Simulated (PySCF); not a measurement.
**C7H11OPSi: density, localisation and related maps**

```xyz
21

C     3.3259    0.8321   -0.0888
C     2.0250    0.6276   -0.1961
P     1.2035   -0.3946    1.0646
O     2.1331   -0.8866    2.0897
C     0.3200   -1.6836    0.1657
C    -0.9743   -1.5986   -0.1184
C    -1.8459   -0.4330    0.1572
Si   -2.0206    0.6151   -1.4564
C    -1.4108    0.4532    1.2615
C    -0.1645    0.5943    1.6978
H     3.8630    0.3915    0.7367
H     3.8929    1.4240   -0.7902
H     1.4297    1.0394   -0.9973
H     0.8898   -2.5818   -0.0330
H    -1.4705   -2.4288   -0.6089
H    -2.8559   -0.7951    0.3765
H    -2.9620    1.6977   -1.1736
H    -2.5433   -0.2700   -2.4964
H    -0.7160    1.1474   -1.8347
H    -2.2061    1.0315    1.7189
H     0.0780    1.2355    2.5350
```

Geometry: GFN2-xTB.

Level of theory: PySCF 2.14.0, PBE0/pcSseg-1, SCF density, gas phase, non-relativistic.

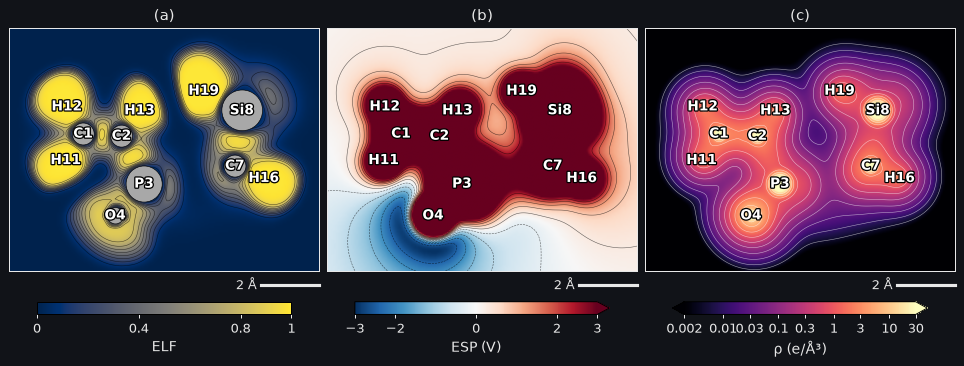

Figure 1. (a) ELF; (b) electrostatic potential; (c) total electron density on the plane of atoms C2, P3 and O4. Grey discs cover the atomic cores in the ELF map.

Q: Describe what can be read from this map.

A: The plane passes through C, P, O, Si and H nuclei.
C–C (1.32 Å): ρ is about 2.3 e/Å³ halfway; the ELF peaks at about 0.95 between the atoms (a multiple bond).
P–O (1.47 Å): the density is about 1.9 e/Å³ at the midpoint; the ELF peaks at about 0.80 between the atoms, as expected for a short, strongly polar bond.
C–P (1.82 Å): ρ at the midpoint is about 1.2 e/Å³; the ELF peaks at about 0.95 between the atoms, as expected for localised, covalent bonding.
C–Si (1.93 Å): ρ is about 0.85 e/Å³ halfway; the ELF peaks at about 0.95 between the atoms: a shared electron pair.
C–H (1.08 Å): ρ at the midpoint is about 2 e/Å³; the ELF climbs to about 1 towards the hydrogen, as it does in any bond to H; an ordinary covalent bond to hydrogen.
The ELF also peaks beside O4, away from the bonds: lone-pair regions.
In this plane, outside the dense part of the molecule, the potential is most negative (−3.0 V) near O4.

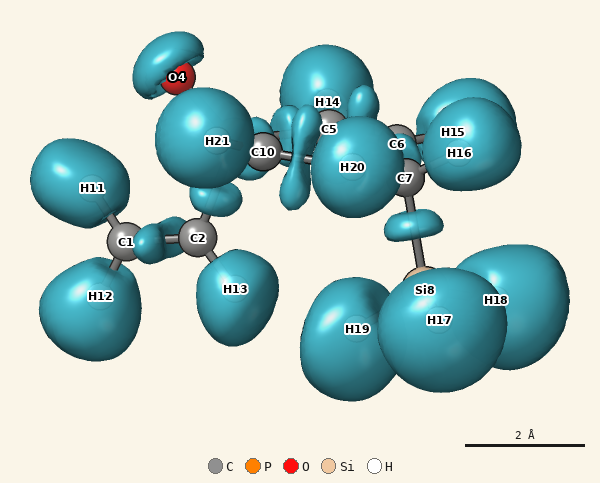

Figure 2. Isosurface of the ELF at 0.85 (cyan), seen at a tilt. Core shells and regions of very low density are left out.

Q: Identify the bonds, lone pairs and shells in this picture.

A: The ELF exceeds this value in five regions between bonded C–C atoms (shared pairs), three regions between bonded C–P atoms (shared pairs), one region between bonded C–Si atoms (shared pairs), eleven regions around hydrogen nuclei and one lobe on O, pointing away from the bonds (lone pairs, which may merge into one lobe).

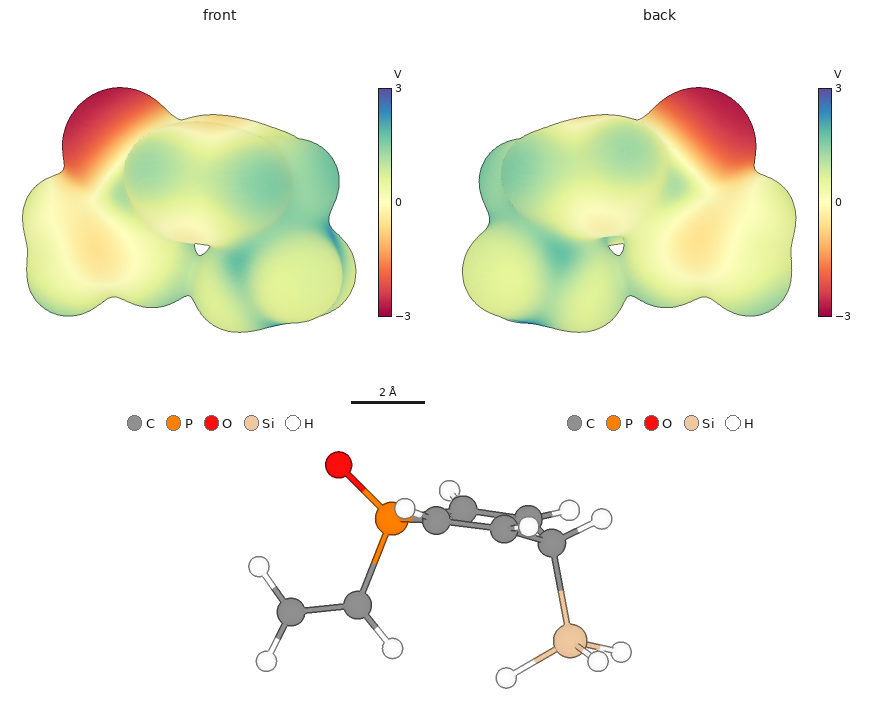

Figure 3. The molecular electrostatic potential painted on the density surface at 0.004 e/bohr³, seen from the front and from behind; red is negative and blue positive. The bare structure is drawn below in the same view.

Q: Describe the electrostatic potential map.

A: The most negative region (about −2.7 V) lies over O4, the most positive (about +2.1 V) over Si8. O4 is a likely acceptor of a hydrogen bond.

Cost: the PBE0/pcSseg-1 NMR shielding run behind this (21 atoms in its input) took 69 s of wall time on one thread of Arm Neoverse V1, with a peak memory of 1.1 GiB. The host was shared, so the time is rough.
